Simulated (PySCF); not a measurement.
# CASSCF(10,10)/6-31G(d) (spherical functions) run of CH4BNO2 (SMILES C=NB(O)O)

What is the vertical ionisation energy of CH4BNO2 at CASSCF(10,10)/6-31G* (spherical functions)? The job is set up through a Python script.

The calculation is run with PySCF 2.14.0.

2 further runs of the same task are left out: 2 set aside as unsound or not needed.

## 1. Starting point

CH4BNO2 has 9 atoms, charge 0, and is taken as a singlet. SMILES: `C=NB(O)O`. Geometry: relaxed at GFN2-xTB. This is one conformer, not always the lowest.

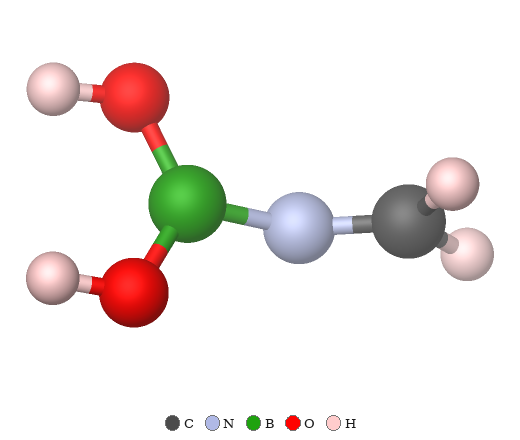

The structure, seen from a chosen angle (carbon dark grey, nitrogen light blue, boron green, oxygen red, hydrogen pink).

## 2. A single-point energy at CASSCF(10,10)/6-31G(d) (spherical functions)

File input.xyz:

```xyz
9

C      0.144720     1.315250    -1.367840
N     -0.283830     0.339270    -0.735290
B     -0.116560    -0.467280     0.404530
O      0.631810    -1.604500     0.275440
O     -0.824600    -0.132800     1.526290
H      1.006250     1.919250    -1.063360
H     -0.348340     1.614950    -2.290980
H      0.602420    -2.205070     1.019590
H     -0.811860    -0.779060     2.231630
```

File run.py:

```python
import numpy
from pyscf import gto, scf, mp, mcscf

mol = gto.M(
    atom='input.xyz',
    verbose=4,
    max_memory=1860,
    basis='6-31g*',
    spin=0,
)

myscf = scf.RHF(mol)
myscf.conv_tol = 1e-10
myscf.kernel()
if not myscf.converged:
    myscf = myscf.newton().run(myscf.mo_coeff, myscf.mo_occ)

pt = mp.MP2(scf.addons.convert_to_uhf(myscf)).run()
noons, natorbs = mcscf.addons.make_natural_orbitals(pt)
print('natural occupations', numpy.round(noons[:40], 4))
cas = mcscf.CASSCF(myscf, 10, 10)
cas.fix_spin_(ss=0.0)
cas.natorb = True
cas.kernel(natorbs)
etot = cas.e_tot
print('E = %.10f Eh' % etot)
```

Command:

```bash
$ OMP_NUM_THREADS=1 python run.py
```

What it wrote:

```text
PySCF version 2.14.0

[INPUT] num. atoms = 9
[INPUT] num. electrons = 38
[INPUT] charge = 0
[INPUT] spin (= nelec alpha-beta = 2S) = 0
[INPUT] symmetry False subgroup None
[INPUT] Mole.unit = angstrom
[INPUT] Symbol           X                Y                Z      unit          X                Y                Z       unit  Magmom
[INPUT]  1 C      0.144720000000   1.315250000000  -1.367840000000 AA    0.273481164747   2.485462285334  -2.584842982225 Bohr   0.0
[INPUT]  2 N     -0.283830000000   0.339270000000  -0.735290000000 AA   -0.536360965935   0.641127382281  -1.389496722131 Bohr   0.0
[INPUT]  3 B     -0.116560000000  -0.467280000000   0.404530000000 AA   -0.220266477079  -0.883031223487   0.764450909170 Bohr   0.0
[INPUT]  4 O      0.631810000000  -1.604500000000   0.275440000000 AA    1.193947862761  -3.032065566865   0.520506163750 Bohr   0.0
[INPUT]  5 O     -0.824600000000  -0.132800000000   1.526290000000 AA   -1.558268162316  -0.250955629342   2.884270086662 Bohr   0.0
[INPUT]  6 H      1.006250000000   1.919250000000  -1.063360000000 AA    1.901536912844   3.626856864571  -2.009459171818 Bohr   0.0
[INPUT]  7 H     -0.348340000000   1.614950000000  -2.290980000000 AA   -0.658267198231   3.051813204866  -4.329324756856 Bohr   0.0
[INPUT]  8 H      0.602420000000  -2.205070000000   1.019590000000 AA    1.138408811960  -4.166978385495   1.926745859345 Bohr   0.0
[INPUT]  9 H     -0.811860000000  -0.779060000000   2.231630000000 AA   -1.534193051489  -1.472210034604   4.217169511363 Bohr   0.0

nuclear repulsion = 157.223065117736
number of shells = 38
number of NR pGTOs = 151
number of NR cGTOs = 78
basis = 6-31g*
ecp = {}

******** <class 'pyscf.scf.hf.RHF'> ********
method = RHF
initial guess = minao
damping factor = 0
level_shift factor = 0
DIIS = <class 'pyscf.scf.diis.CDIIS'>
diis_start_cycle = 1
diis_space = 8
diis_damp = 0
SCF conv_tol = 1e-10
SCF conv_tol_grad = None
SCF max_cycles = 50
direct_scf = True
direct_scf_tol = 1e-13
Set gradient conv threshold to 1e-05
Initial guess from minao.
init E= -269.997292036472
  HOMO = -0.25208037911576  LUMO = 0.0151262526902034  gap/eV = 7.27106
cycle= 1 E= -269.031541592339  delta_E= 0.966  |g|= 0.713  |ddm|= 2.79
  HOMO = -0.344367241850836  LUMO = 0.1359905818546  gap/eV = 13.07120
cycle= 2 E= -269.124195160151  delta_E= -0.0927  |g|= 0.375  |ddm|= 0.692
  HOMO = -0.377862819488832  LUMO = 0.15201428819335  gap/eV = 14.41869
cycle= 3 E= -269.150833722654  delta_E= -0.0266  |g|= 0.0579  |ddm|= 0.278
  HOMO = -0.369795565530503  LUMO = 0.161290205733892  gap/eV = 14.45158
cycle= 4 E= -269.152116069914  delta_E= -0.00128  |g|= 0.02  |ddm|= 0.0777
  HOMO = -0.375151457796451  LUMO = 0.159773384347482  gap/eV = 14.55605
cycle= 5 E= -269.152243614593  delta_E= -0.000128  |g|= 0.00674  |ddm|= 0.0275
  HOMO = -0.374930473574155  LUMO = 0.160224475309536  gap/eV = 14.56231
cycle= 6 E= -269.152272739584  delta_E= -2.91e-05  |g|= 0.0037  |ddm|= 0.0114
  HOMO = -0.37561809327972  LUMO = 0.160425617847667  gap/eV = 14.58649
cycle= 7 E= -269.152281009494  delta_E= -8.27e-06  |g|= 0.000797  |ddm|= 0.00831
  HOMO = -0.37587942492422  LUMO = 0.160337884435453  gap/eV = 14.59122
cycle= 8 E= -269.152281471258  delta_E= -4.62e-07  |g|= 0.000199  |ddm|= 0.00189
  HOMO = -0.375864521757643  LUMO = 0.160390774612829  gap/eV = 14.59225
cycle= 9 E= -269.152281491127  delta_E= -1.99e-08  |g|= 4.11e-05  |ddm|= 0.000395
  HOMO = -0.375868020211798  LUMO = 0.160384932047715  gap/eV = 14.59219
cycle= 10 E= -269.152281492002  delta_E= -8.76e-10  |g|= 1.07e-05  |ddm|= 9.91e-05
  HOMO = -0.375868387308036  LUMO = 0.160385292236066  gap/eV = 14.59221
cycle= 11 E= -269.152281492063  delta_E= -6.09e-11  |g|= 2.64e-06  |ddm|= 2.58e-05
  HOMO = -0.375868172725445  LUMO = 0.160385531111865  gap/eV = 14.59221
Extra cycle  E= -269.152281492065  delta_E= -1.65e-12  |g|= 9.45e-07  |ddm|= 4.09e-06
converged SCF energy = -269.152281492065

******** <class 'pyscf.mp.ump2.UMP2'> ********
nocc = (np.int64(19), np.int64(19)), nmo = (78, 78)
E(UMP2) = -269.866351920266  E_corr = -0.714070428201603
E(SCS-UMP2) = -269.84487170426  E_corr = -0.692590212195583
E_corr(same-spin) = -0.18957034805347
E_corr(oppo-spin) = -0.524500080148133
natural occupations [1.9999 1.9999 1.9999 1.9998 1.9997 1.9875 1.9867 1.9847 1.9772 1.9754
 1.9718 1.9694 1.9685 1.9672 1.9654 1.9648 1.9615 1.9595 1.9356 0.0509
 0.0364 0.0274 0.0246 0.0222 0.0218 0.0198 0.019  0.0168 0.0158 0.014
 0.0137 0.0118 0.0102 0.0088 0.0082 0.008  0.0063 0.0062 0.0059 0.0056]

******** <class 'pyscf.mcscf.mc1step.CASSCF'> ********
CAS (5e+5e, 10o), ncore = 14, nvir = 54
max_cycle_macro = 50
max_cycle_micro = 4
conv_tol = 1e-07
conv_tol_grad = None
orbital rotation max_stepsize = 0.02
orbital rotation threshold for CI restart = 0.01
augmented hessian ah_max_cycle = 30
augmented hessian ah_conv_tol = 1e-12
augmented hessian ah_linear dependence = 1e-14
augmented hessian ah_level shift = 1e-08
augmented hessian ah_start_tol = 2.5
augmented hessian ah_start_cycle = 3
augmented hessian ah_grad_trust_region = 3
kf_trust_region = 3
kf_interval = 4
ci_response_space = 4
ci_grad_trust_region = 3
with_dep4 0
natorb = True
canonicalization = True
sorting_mo_energy = False
ao2mo_level = 2
internal_rotation = False
******** <class 'pyscf.fci.addons.SpinPenaltyFCISolver'> ********
max. cycles = 50
conv_tol = 1e-08
davidson only = True
linear dependence = 1e-12
level shift = 0.001
max iter space = 12
nroots = 1
pspace_size = 400
spin = None
CASCI E = -269.220925371038  S^2 = 0.0000000
Set conv_tol_grad to 0.000316228
macro iter   1 ( 21 JK    4 micro), CASSCF E = -269.234173196539  dE = -1.32478255e-02  S^2 = 0.0000000
               |grad[o]|=0.0738  |grad[c]|=0.0346  |ddm|=0.0159  |maxRot[o]|=0.293
macro iter   2 ( 21 JK    4 micro), CASSCF E = -269.236156446047  dE = -1.98324951e-03  S^2 = 0.0000000
               |grad[o]|=0.0386  |grad[c]|=0.0238  |ddm|=0.00518  |maxRot[o]|=0.0411
macro iter   3 ( 21 JK    4 micro), CASSCF E = -269.247162516061  dE = -1.10060700e-02  S^2 = 0.0000000
               |grad[o]|=0.0342  |grad[c]|=0.0233  |ddm|=0.0111  |maxRot[o]|=0.313
macro iter   4 ( 21 JK    4 micro), CASSCF E = -269.256431887463  dE = -9.26937140e-03  S^2 = 0.0000000
               |grad[o]|=0.0272  |grad[c]|=0.0181  |ddm|=0.00785  |maxRot[o]|=0.293
macro iter   5 ( 21 JK    4 micro), CASSCF E = -269.260832736813  dE = -4.40084935e-03  S^2 = 0.0000000
               |grad[o]|=0.0176  |grad[c]|=0.012  |ddm|=0.00435  |maxRot[o]|=0.312
macro iter   6 ( 20 JK    4 micro), CASSCF E = -269.260997398677  dE = -1.64661863e-04  S^2 = 0.0000000
               |grad[o]|=0.00522  |grad[c]|=0.015  |ddm|=0.00361  |maxRot[o]|=0.0841
macro iter   7 ( 21 JK    4 micro), CASSCF E = -269.261109566093  dE = -1.12167416e-04  S^2 = 0.0000000
               |grad[o]|=0.0057  |grad[c]|=0.0091  |ddm|=0.00157  |maxRot[o]|=0.0932
macro iter   8 (  7 JK    2 micro), CASSCF E = -269.261433887677  dE = -3.24321585e-04  S^2 = 0.0000000
               |grad[o]|=0.00407  |grad[c]|=0.0109  |ddm|=0.00565  |maxRot[o]|=0.0623
macro iter   9 ( 17 JK    4 micro), CASSCF E = -269.261323175095  dE =  1.10712582e-04  S^2 = 0.0000000
               |grad[o]|=0.00187  |grad[c]|=0.0136  |ddm|=0.00544  |maxRot[o]|=0.0563
macro iter  10 ( 21 JK    4 micro), CASSCF E = -269.261452106524  dE = -1.28931429e-04  S^2 = 0.0000000
               |grad[o]|=0.00276  |grad[c]|=0.00316  |ddm|=0.000767  |maxRot[o]|=0.0496
macro iter  11 ( 12 JK    3 micro), CASSCF E = -269.261483029465  dE = -3.09229405e-05  S^2 = 0.0000000
               |grad[o]|=0.00335  |grad[c]|=0.00634  |ddm|=0.00359  |maxRot[o]|=0.065
macro iter  12 ( 20 JK    4 micro), CASSCF E = -269.261507048125  dE = -2.40186604e-05  S^2 = 0.0000000
               |grad[o]|=0.00165  |grad[c]|=0.00298  |ddm|=0.00145  |maxRot[o]|=0.0369
macro iter  13 ( 12 JK    3 micro), CASSCF E = -269.261439907844  dE =  6.71402813e-05  S^2 = 0.0000000
               |grad[o]|=0.00247  |grad[c]|=0.00479  |ddm|=0.00275  |maxRot[o]|=0.0569
macro iter  14 ( 20 JK    4 micro), CASSCF E = -269.261492310031  dE = -5.24021877e-05  S^2 = 0.0000000
               |grad[o]|=0.002  |grad[c]|=0.00142  |ddm|=0.000782  |maxRot[o]|=0.039
macro iter  15 ( 12 JK    3 micro), CASSCF E = -269.261486832032  dE =  5.47799931e-06  S^2 = 0.0000000
               |grad[o]|=0.00125  |grad[c]|=0.00185  |ddm|=0.00122  |maxRot[o]|=0.027
macro iter  16 ( 21 JK    4 micro), CASSCF E = -269.261491258904  dE = -4.42687224e-06  S^2 = 0.0000000
               |grad[o]|=0.000653  |grad[c]|=0.0012  |ddm|=0.000466  |maxRot[o]|=0.0149
macro iter  17 ( 21 JK    4 micro), CASSCF E = -269.261493472581  dE = -2.21367702e-06  S^2 = 0.0000000
               |grad[o]|=0.000814  |grad[c]|=0.00162  |ddm|=0.00068  |maxRot[o]|=0.0137
macro iter  18 ( 11 JK    3 micro), CASSCF E = -269.261463516956  dE =  2.99556252e-05  S^2 = 0.0000000
               |grad[o]|=0.00139  |grad[c]|=0.00566  |ddm|=0.00305  |maxRot[o]|=0.0489
macro iter  19 ( 21 JK    4 micro), CASSCF E = -269.261499750783  dE = -3.62338266e-05  S^2 = 0.0000000
               |grad[o]|=0.00155  |grad[c]|=0.00238  |ddm|=0.000915  |maxRot[o]|=0.0289
macro iter  20 ( 20 JK    4 micro), CASSCF E = -269.261464925546  dE =  3.48252364e-05  S^2 = 0.0000000
               |grad[o]|=0.00164  |grad[c]|=0.00203  |ddm|=0.000734  |maxRot[o]|=0.0353
macro iter  21 ( 21 JK    4 micro), CASSCF E = -269.261501986776  dE = -3.70612300e-05  S^2 = 0.0000000
               |grad[o]|=0.00117  |grad[c]|=0.00149  |ddm|=0.000411  |maxRot[o]|=0.025
macro iter  22 ( 19 JK    4 micro), CASSCF E = -269.261474300168  dE =  2.76866080e-05  S^2 = 0.0000000
               |grad[o]|=0.00133  |grad[c]|=0.00149  |ddm|=0.000638  |maxRot[o]|=0.0536
macro iter  23 ( 25 JK    4 micro), CASSCF E = -269.261491871147  dE = -1.75709783e-05  S^2 = 0.0000000
               |grad[o]|=0.00168  |grad[c]|=0.00129  |ddm|=0.000552  |maxRot[o]|=0.0335
macro iter  24 ( 21 JK    4 micro), CASSCF E = -269.261476569830  dE =  1.53013171e-05  S^2 = 0.0000000
               |grad[o]|=0.00103  |grad[c]|=0.00191  |ddm|=0.000477  |maxRot[o]|=0.0253
macro iter  25 ( 25 JK    4 micro), CASSCF E = -269.261498908965  dE = -2.23391354e-05  S^2 = 0.0000000
               |grad[o]|=0.000955  |grad[c]|=0.00124  |ddm|=0.000223  |maxRot[o]|=0.0217
macro iter  26 ( 20 JK    4 micro), CASSCF E = -269.261509819562  dE = -1.09105969e-05  S^2 = 0.0000000
               |grad[o]|=0.0011  |grad[c]|=0.00263  |ddm|=0.000981  |maxRot[o]|=0.0318
macro iter  27 ( 20 JK    4 micro), CASSCF E = -269.261719116653  dE = -2.09297091e-04  S^2 = 0.0000000
               |grad[o]|=0.00207  |grad[c]|=0.00436  |ddm|=0.00108  |maxRot[o]|=0.0839
macro iter  28 ( 21 JK    4 micro), CASSCF E = -269.265159544953  dE = -3.44042830e-03  S^2 = 0.0000000
               |grad[o]|=0.00354  |grad[c]|=0.0183  |ddm|=0.00399  |maxRot[o]|=0.144
macro iter  29 ( 12 JK    3 micro), CASSCF E = -269.270903398839  dE = -5.74385389e-03  S^2 = 0.0000000
               |grad[o]|=0.0115  |grad[c]|=0.0451  |ddm|=0.0118  |maxRot[o]|=0.129
macro iter  30 ( 12 JK    3 micro), CASSCF E = -269.278031668434  dE = -7.12826959e-03  S^2 = 0.0000000
               |grad[o]|=0.0155  |grad[c]|=0.0236  |ddm|=0.0165  |maxRot[o]|=0.136
macro iter  31 ( 21 JK    4 micro), CASSCF E = -269.281024525055  dE = -2.99285662e-03  S^2 = 0.0000000
               |grad[o]|=0.0157  |grad[c]|=0.0469  |ddm|=0.0311  |maxRot[o]|=0.172
macro iter  32 ( 21 JK    4 micro), CASSCF E = -269.281674389931  dE = -6.49864876e-04  S^2 = 0.0000000
               |grad[o]|=0.0163  |grad[c]|=0.0082  |ddm|=0.00199  |maxRot[o]|=0.0911
macro iter  33 ( 21 JK    4 micro), CASSCF E = -269.282532299937  dE = -8.57910006e-04  S^2 = 0.0000000
               |grad[o]|=0.0123  |grad[c]|=0.0205  |ddm|=0.0109  |maxRot[o]|=0.122
macro iter  34 ( 21 JK    4 micro), CASSCF E = -269.282630707578  dE = -9.84076416e-05  S^2 = 0.0000000
               |grad[o]|=0.0123  |grad[c]|=0.00718  |ddm|=0.00116  |maxRot[o]|=0.0833
macro iter  35 ( 21 JK    4 micro), CASSCF E = -269.282765956912  dE = -1.35249334e-04  S^2 = 0.0000000
               |grad[o]|=0.0103  |grad[c]|=0.00782  |ddm|=0.00259  |maxRot[o]|=0.0644
macro iter  36 ( 21 JK    4 micro), CASSCF E = -269.282715056809  dE =  5.09001039e-05  S^2 = 0.0000000
               |grad[o]|= 0.01  |grad[c]|=0.00592  |ddm|=0.00143  |maxRot[o]|=0.0566
macro iter  37 ( 21 JK    4 micro), CASSCF E = -269.283806520625  dE = -1.09146382e-03  S^2 = 0.0000000
               |grad[o]|=0.00988  |grad[c]|=0.00535  |ddm|=0.00212  |maxRot[o]|=0.0705
macro iter  38 ( 21 JK    4 micro), CASSCF E = -269.284190585737  dE = -3.84065111e-04  S^2 = 0.0000000
               |grad[o]|=0.00686  |grad[c]|=0.0121  |ddm|=0.00279  |maxRot[o]|=0.0772
macro iter  39 ( 21 JK    4 micro), CASSCF E = -269.284195515738  dE = -4.93000135e-06  S^2 = 0.0000000
               |grad[o]|=0.00562  |grad[c]|=0.00703  |ddm|=0.00175  |maxRot[o]|=0.0316
macro iter  40 ( 17 JK    4 micro), CASSCF E = -269.284536719130  dE = -3.41203391e-04  S^2 = 0.0000000
               |grad[o]|=0.00535  |grad[c]|=0.00285  |ddm|=0.000526  |maxRot[o]|=0.026
macro iter  41 ( 13 JK    4 micro), CASSCF E = -269.284549134020  dE = -1.24148909e-05  S^2 = 0.0000000
               |grad[o]|=0.00329  |grad[c]|=0.00212  |ddm|=0.000479  |maxRot[o]|=0.00728
macro iter  42 ( 13 JK    4 micro), CASSCF E = -269.284545717498  dE =  3.41652259e-06  S^2 = 0.0000000
               |grad[o]|=0.00327  |grad[c]|=0.00225  |ddm|=0.000456  |maxRot[o]|=0.00256
macro iter  43 ( 11 JK    2 micro), CASSCF E = -269.284706922188  dE = -1.61204690e-04  S^2 = 0.0000000
               |grad[o]|=0.00326  |grad[c]|=0.00085  |ddm|=0.000266  |maxRot[o]|=0.0237
macro iter  44 ( 11 JK    4 micro), CASSCF E = -269.284739359447  dE = -3.24372591e-05  S^2 = 0.0000000
               |grad[o]|=0.00146  |grad[c]|=0.000449  |ddm|=0.000197  |maxRot[o]|=0.0109
macro iter  45 (  6 JK    2 micro), CASSCF E = -269.284745847531  dE = -6.48808458e-06  S^2 = 0.0000000
               |grad[o]|=0.000622  |grad[c]|=7.92e-05  |ddm|=9.02e-05  |maxRot[o]|=0.00603
macro iter  46 (  4 JK    1 micro), CASSCF E = -269.284746125008  dE = -2.77477170e-07  S^2 = 0.0000000
               |grad[o]|=0.000133  |grad[c]|=5.53e-05  |ddm|=2.88e-05  |maxRot[o]|=0.00153
macro iter  47 (  3 JK    1 micro), CASSCF E = -269.284746125918  dE = -9.10006293e-10  S^2 = 0.0000000
               |grad[o]|=2.89e-05  |grad[c]|=8.91e-06  |ddm|=    0  |maxRot[o]|=8.06e-05
1-step CASSCF converged in  47 macro (824 JK 170 micro) steps
CASSCF canonicalization
Natural occ [1.98342602 1.98303164 1.98244764 1.97875509 1.93835735 0.06252012
 0.02319921 0.01753095 0.01728546 0.01344653]
Natural orbital (expansion on meta-Lowdin AOs) in CAS space
               #1        #2        #3        #4        #5
0 C 1s           0.00248   0.00024  -0.00189  -0.00054   0.00000
0 C 2s          -0.21691  -0.05625   0.17483   0.02619   0.00055
0 C 3s           0.03459   0.00326  -0.02268  -0.01190  -0.00021
0 C 2px          0.13415   0.09217  -0.11973   0.06200  -0.39823
0 C 2py          0.34952   0.11188  -0.27572   0.00379   0.39562
0 C 2pz         -0.23995  -0.03029   0.18621   0.07358   0.34155
0 C 3px         -0.02477  -0.00172   0.01416   0.01038  -0.00433
0 C 3py         -0.04505  -0.00842   0.03530   0.01374   0.00453
0 C 3pz          0.03064   0.00485  -0.01647  -0.00078   0.00371
0 C 3dxy        -0.00886  -0.01295   0.00844  -0.01435   0.01002
0 C 3dyz         0.02241  -0.00290  -0.01416  -0.01410  -0.00316
0 C 3dz^2        0.00128   0.01157  -0.00438   0.01636   0.01704
0 C 3dxz         0.01444   0.00789  -0.01058   0.00456  -0.01746
0 C 3dx2-y2      0.01460   0.00190  -0.01251  -0.00407   0.02383
1 N 1s           0.00207  -0.00480  -0.00100  -0.00606  -0.00000
1 N 2s          -0.26015  -0.25135   0.20083  -0.24099  -0.00102
[... 54 lines of this table left out ...]
5 H 1s           0.05700  -0.05115  -0.02720  -0.10702   0.00005
5 H 2s           0.00139  -0.01323   0.00306  -0.01958  -0.00007
6 H 1s           0.03710   0.07246  -0.04569   0.09053  -0.00001
6 H 2s           0.00042   0.00734  -0.00208   0.01056  -0.00004
7 H 1s          -0.01342   0.00050  -0.04783   0.00650  -0.02074
7 H 2s          -0.00204   0.00209  -0.01138   0.00166   0.00150
8 H 1s           0.00509   0.00810  -0.02188   0.00449   0.02006
8 H 2s           0.00551   0.00341  -0.00152   0.00190  -0.00152
               #6        #7        #8        #9        #10
0 C 1s           0.00000   0.00013  -0.00056   0.00031   0.00001
0 C 2s          -0.00096  -0.08468   0.43106  -0.25382  -0.01602
0 C 3s           0.00011  -0.02592   0.01206  -0.00281  -0.03599
0 C 2px          0.44775   0.17097  -0.11941   0.05583   0.22926
0 C 2py         -0.44430   0.12425  -0.35494   0.20347   0.08335
0 C 2pz         -0.38387   0.06496   0.27377  -0.16895   0.16716
0 C 3px          0.00862   0.08641   0.01518  -0.02596   0.12827
0 C 3py         -0.00854   0.03329   0.03182  -0.01534   0.06285
0 C 3pz         -0.00728   0.05071  -0.00835   0.00830   0.09278
0 C 3dxy        -0.01026  -0.04141  -0.00881   0.00764  -0.06281
0 C 3dyz         0.00088  -0.02128  -0.02901   0.02268  -0.03818
0 C 3dz^2       -0.01747   0.04202   0.00437  -0.00752   0.06545
0 C 3dxz         0.01576   0.02338  -0.02823   0.01781   0.02884
0 C 3dx2-y2     -0.01931   0.00088  -0.02687   0.01374  -0.00366
1 N 1s           0.00000   0.00000   0.00082  -0.00050  -0.00020
1 N 2s           0.00090   0.15486  -0.34464   0.20033   0.05263
[... 54 lines of this table left out ...]
5 H 1s           0.00005  -0.08841  -0.06007   0.05161  -0.19201
5 H 2s           0.00004  -0.03029   0.00670  -0.00296  -0.03514
6 H 1s           0.00009   0.08832  -0.00497  -0.01124   0.16314
6 H 2s           0.00003  -0.00097   0.01164  -0.00748   0.00596
7 H 1s          -0.00700   0.00446  -0.02972  -0.04059  -0.00161
7 H 2s           0.00181   0.00047  -0.04676  -0.07277  -0.00598
8 H 1s           0.00955   0.00499  -0.01174  -0.01201  -0.00068
8 H 2s           0.00088  -0.00033  -0.00396  -0.00398  -0.00152
<CAS-nat-orb|mo-hf>  15     8       -0.51154215
<CAS-nat-orb|mo-hf>  15     10      -0.47597591
<CAS-nat-orb|mo-hf>  16     15       0.51765816
<CAS-nat-orb|mo-hf>  16     17      -0.59106624
<CAS-nat-orb|mo-hf>  16     19       0.40114399
<CAS-nat-orb|mo-hf>  17     12      -0.57604342
<CAS-nat-orb|mo-hf>  17     16       0.42136760
<CAS-nat-orb|mo-hf>  18     17       0.40506265
<CAS-nat-orb|mo-hf>  18     19       0.79166775
<CAS-nat-orb|mo-hf>  19     18      -0.99142020
<CAS-nat-orb|mo-hf>  20     20       0.87675196
<CAS-nat-orb|mo-hf>  21     22       0.47280992
<CAS-nat-orb|mo-hf>  21     26      -0.41605562
<CAS-nat-orb|mo-hf>  23     27       0.41150587
<CAS-nat-orb|mo-hf>  24     40       0.47621247
CASSCF energy = -269.284746125918
CASCI E = -269.284746125918  E(CI) = -23.4682374211123  S^2 = 0.0000000
E = -269.2847461259 Eh
```

Run time: 2.2 min. Hardware: 1 thread of Arm Neoverse V1, shared host; peak memory 0.25 GiB.

(Continued in part 2 of 2.)
